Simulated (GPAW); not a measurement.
## Property calculation of BF$_{3}$

- system: BF$_{3}$, SMILES FB(F)F
- method: PBE/real-space grid, RKS, scalar-relativistic datasets (GPAW 26.7.0)

The geometry comes from this level: GFN2-xTB.

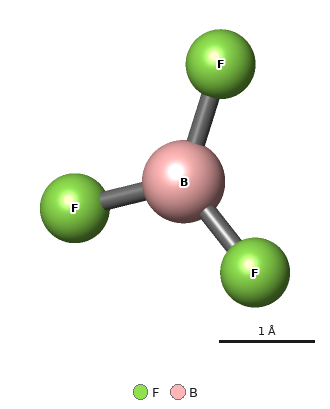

The structure as given in the input (ball-and-stick view, seen at a tilt).

Input file (sp.py)
```python
import numpy as np
from ase import Atoms
from ase.units import Debye
from gpaw import GPAW

atoms = Atoms('FBFF',
    positions=[[  0.539490,   0.208970,   1.164320],
               [ -0.000530,   0.000030,   0.000310],
               [ -0.262760,  -1.213240,  -0.386460],
               [ -0.276200,   1.004240,  -0.778170]])
atoms.center(vacuum=4.5)

gpaw_calc = GPAW(mode='fd', maxiter=150, h=0.18, xc='PBE', txt='-')
atoms.calc = gpaw_calc

energy = atoms.get_potential_energy()
print(f'Energy                  {energy:.5f} eV')
forces = atoms.get_forces()
print('Forces (eV/Ang)')
for symbol, f in zip(atoms.symbols, forces):
    print(f'{symbol:2} {f[0]:9.4f} {f[1]:9.4f} {f[2]:9.4f}')
dipole = atoms.get_dipole_moment() / Debye
print(f'Dipole                  {np.linalg.norm(dipole):.3f} D')
homo, lumo = gpaw_calc.get_homo_lumo()
print(f'HOMO: {homo:.3f} eV')
print(f'LUMO = {lumo:.3f} eV')
print(f'Gap = {lumo - homo:.3f} eV')
```

Run as:
```bash
python sp.py > sp.log
```

What the program printed
```
__  _  _
 | _ |_)|_||  |
 |__||  | ||/\| - 26.7.0

units:  Angstrom and eV
cores:  1
OpenMP: False

Versions:
  Python: 3.12.14
  ASE:    3.29.0
  Numpy:  2.5.5
  Scipy:  1.18.1
  Libxc:  7.0.0

        _gpaw.cpython-312-aarch64-linux-gnu.so

Input parameters:
  mode=FD(),
  h=0.18,
  maxiter=150,
  xc=XC(name='PBE')

Diagonalizing LCAO Hamiltonian
Converting LCAO to fd mode
        .-----------------------.
       /|                       |
      / |                       |
     /  |                       |
    /   |                       |
   /    |                       |
  /     |                       |
 *      |                       |
 |      |                       |
 |      |         F             |
 |      |       B               |
 |      |      F                |
 |      |                       |
 |      .-----------------------.
 |     /                       /
 |    /                       /
 |   /                       /
 |  /                       /
 | /                       /
 |/                       /
 *-----------------------*

Atoms  # Å, Bohr magnetons
|   | symbol |        x |        y |        z |    initial magnetic moments |
|---|--------|----------|----------|----------|-----------------------------|
| 0 |      F | 5.315690 | 5.922210 | 6.442490 | ( 0.0000,  0.0000,  0.0000) |
| 1 |      B | 4.775670 | 5.713270 | 5.278480 | ( 0.0000,  0.0000,  0.0000) |
| 2 |      F | 4.513440 | 4.500000 | 4.891710 | ( 0.0000,  0.0000,  0.0000) |
| 3 |      F | 4.500000 | 6.717480 | 4.500000 | ( 0.0000,  0.0000,  0.0000) |

Unit cell  # Å
| periodic |        x |         y |         z |   lengths |    angles |
|----------|----------|-----------|-----------|-----------|-----------|
|       no | 9.815690 |  0.000000 |  0.000000 |  9.815690 | 90.000000 |
|       no | 0.000000 | 11.217480 |  0.000000 | 11.217480 | 90.000000 |
|       no | 0.000000 |  0.000000 | 10.942490 | 10.942490 | 90.000000 |

Number of symmetries: 1
Symmetry operations  # r_c * U_cc + t_c -> r_c
|   | kind |            matrix            |
|---|------|------------------------------|
| 0 |  E   |  1, 0, 0,  0, 1, 0,  0, 0, 1 |

BZ-sampling:
  Number of BZ points: 1
  Number of IBZ points: 1

  Monkhorst-Pack size: [1, 1, 1]
  Monkhorst-Pack shift: [0, 0, 0]

K-points  # in reciprocal-cell coordinates
|   |                                coordinates |     weight |
|---|--------------------------------------------|------------|
| 0 | (  0.00000000,   0.00000000,   0.00000000) | 1.00000000 |

Uniform wave function grid shape: (np.int64(55), np.int64(63), np.int64(59))
Spin-components: 1 (collinear spins)
Bands:           16
Projectors:      20
Spin-degeneracy: 2
Datatype:        float64

  Storage: CPU
  Wave functions: 26_167_680 bytes (26_167_680 per core)

Parallelization:
  kpt:    1
  domain: 1
  band:   1

Density:
  Valence electrons: 24.0
  Components: 1
  Grid points: [56 64 60]
  Charge: 0.0  # |e|

Potential:
  Grid points: [56 64 60]

species:
  F:
    name:    Fluorine
    Z:       9.0
    valence: 7
    core:    2
    charge:  0.0  # [|e|]
    file:    F.PBE.gz
    compensation charges:
      type: gauss
      rc: 0.20  # [Å]
      lmax: 2
    cutoffs:
      filter: 1.14  # [Å]
      core: 0.74  # [Å]
    projectors
    | kind |    occ | energy [eV] | rcut [Å] |
    |------|--------|-------------|----------|
    |   2s |  2.000 |     -29.898 |    0.635 |
    |   2p |  5.000 |     -11.110 |    0.635 |
    |    s |        |      -2.687 |    0.635 |
    |    p |        |      16.102 |    0.635 |
    |    d |        |       0.000 |    0.635 |

    Using partial waves for F as LCAO basis

  B:
    name:    Boron
    Z:       5.0
    valence: 3
    core:    2
    charge:  0.0  # [|e|]
    file:    B.PBE.gz
    compensation charges:
      type: gauss
      rc: 0.20  # [Å]
      lmax: 2
    cutoffs:
      filter: 1.14  # [Å]
      core: 1.38  # [Å]
    projectors
    | kind |    occ | energy [eV] | rcut [Å] |
    |------|--------|-------------|----------|
    |   2s |  2.000 |      -9.443 |    0.635 |
    |   2p |  1.000 |      -3.606 |    0.635 |
    |    s |        |      17.768 |    0.635 |
    |    p |        |      23.605 |    0.635 |
    |    d |        |       0.000 |    0.635 |

    Using partial waves for B as LCAO basis

Reference energy: -8811.731923  # eV

eigensolver:
  PPCG
  Converge bands: occupied
  niter=2

density mixing:
  MSR1-Mixer
  Pratt-step length: 0.05
  Maximum mixing coefficient: 0.75
  Old densities: 10
  SVD Regularization: 0.005
  Good broyden scale: 1.0
  Trust region scale: 1.0
  Backstep threshold: 4.0
  History deletion threshold: 6.0
  Fourier metric: weight=20.0, sigma=0.015

occupation numbers:
  # Zero width

FastPoissonSolver using
    Stencil: 6*3+1=19 point O(h^6) finite-difference Laplacian
    FFT axes: []
    FST axes: [np.int64(0), np.int64(2), np.int64(1)]

xc functional:
  name: PBE with 2 nearest neighbor stencil
interpolation: tri-quintic # 5. degree polynomial

Initialization done in: 1.259 s

convergence criteria:
- Maximum [total energy] change in last 3 cyles: 0.0005 eV / valence electron
- Maximum integral of absolute [dens]ity change: 0.0001 electrons / valence electron
- Maximum integral of absolute [eigenst]ate change: 4e-08 eV^2 / valence electron
maximum number of iterations: 150

SCF iterations
|iter     |     time |      energy | eigst |  dens |
|---------|----------|-------------|-------|-------|
|iter:   1| 00:00:02 |  -24.931080 | +1.10 |       |
|iter:   2| 00:00:03 |  -24.720614 | -0.18 | -1.00 |
|iter:   3| 00:00:04 |  -23.774744 | +0.20 | -1.05 |
|iter:   4| 00:00:05 |  -23.774607 | -0.91 | -1.59 |
|iter:   5| 00:00:06 |  -23.777908c| -1.62 | -1.91 |
|iter:   6| 00:00:07 |  -23.777838c| -2.41 | -2.68 |
|iter:   7| 00:00:08 |  -23.777947c| -3.12 | -3.15 |
|iter:   8| 00:00:09 |  -23.777953c| -3.98 | -3.62 |
|iter:   9| 00:00:10 |  -23.777955c| -4.54 | -3.88 |
|iter:  10| 00:00:11 |  -23.777955c| -5.22 | -4.41c|
|iter:  11| 00:00:12 |  -23.777956c| -5.89 | -4.92c|
|iter:  12| 00:00:13 |  -23.777956c| -6.62 | -5.12c|
|iter:  13| 00:00:14 |  -23.777956c| -7.23 | -5.54c|
|iter:  14| 00:00:15 |  -23.777956c| -7.62c| -6.01c|

Converged in 14 steps
SCF loop duration: 13.685 s (0.978 s/step)
Energy contributions relative to reference atoms: (reference = -8811.731923)

Energy contributions:
  Kinetic:          32.439000
  Coulomb:         -33.743776
  Zero:              0.617492
  External:          0.000000
  Xc:              -23.090671
  Entropy:           0.000000
  Spinorbit:         0.000000
  ----------------------------
  Free energy:     -23.777956
  Extrapolated:    -23.777956

dipole moment: (-0.000676, -0.000071, 0.000475)  # |e|*Ang

Fermi level: -5.351
Eigenvalues  # (at kpt = [0.000, 0.000, 0.000])
| band index |      eig [eV] | occ [0-2] |
|------------|---------------|-----------|
|          0 |       -32.082 |     2.000 |
|        ... |               |           |
|          4 |       -13.989 |     2.000 |
|          5 |       -13.988 |     2.000 |
|          6 |       -13.061 |     2.000 |
|          7 |       -11.175 |     2.000 |
|          8 |       -11.171 |     2.000 |
|          9 |       -11.010 |     2.000 |
|         10 |       -11.009 |     2.000 |
|         11 |       -10.022 |     2.000 |
|         12 |        -0.680 |     0.000 |
|         13 |        -0.252 |     0.000 |
|         14 |         1.016 |     0.000 |
|         15 |         1.067 |     0.000 |

Gap: 9.341 eV
Transition (v -> c):
  (s=0, k=0, n=11, [0.00, 0.00, 0.00]) -> (s=0, k=0, n=12, [0.00, 0.00, 0.00])
No difference between direct/indirect transitions
vacuum-level: 0.000  # V
Energy                  -23.77796 eV

Forces  # eV/Ang
|        x |        y |        z |
|----------|----------|----------|
|  0.64555 |  0.10885 |  1.32723 |  # F    0
|  0.00317 | -0.00137 |  0.00325 |  # B    1
| -0.33962 | -1.39694 | -0.60047 |  # F    2
| -0.37257 |  1.13274 | -0.89290 |  # F    3

Force computation time: 0.041  # s
Forces (eV/Ang)
F     0.6456    0.1088    1.3272
B     0.0032   -0.0014    0.0032
F    -0.3396   -1.3969   -0.6005
F    -0.3726    1.1327   -0.8929
Dipole                  0.004 D
HOMO: -10.022 eV
LUMO = -0.680 eV
Gap = 9.341 eV
```

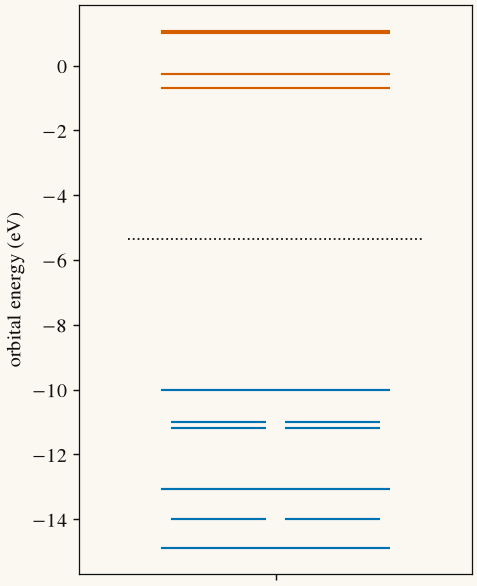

Orbital energies near the frontier; the dotted line parts filled from empty levels, and levels within 0.02 eV of each other stand side by side. Highest filled −10.02 eV, lowest empty −0.68 eV, 9.34 eV apart.

Key numbers

```json
{"quantity": "outcome", "value": "converged"}
{"quantity": "energy relative to the program's reference atoms", "value": "−23.7780 eV"}
{"quantity": "largest force", "value": "1.558 eV/Å"}
{"quantity": "HOMO", "value": "−10.02 eV"}
{"quantity": "LUMO", "value": "−0.68 eV"}
{"quantity": "dipole moment", "value": "0.00 D"}
{"quantity": "hardware", "value": "1 thread of Arm Neoverse V2, 128 GiB of memory available, shared host"}
{"quantity": "wall time", "value": "15 s"}
{"quantity": "peak memory", "value": "0.57 GiB"}
```
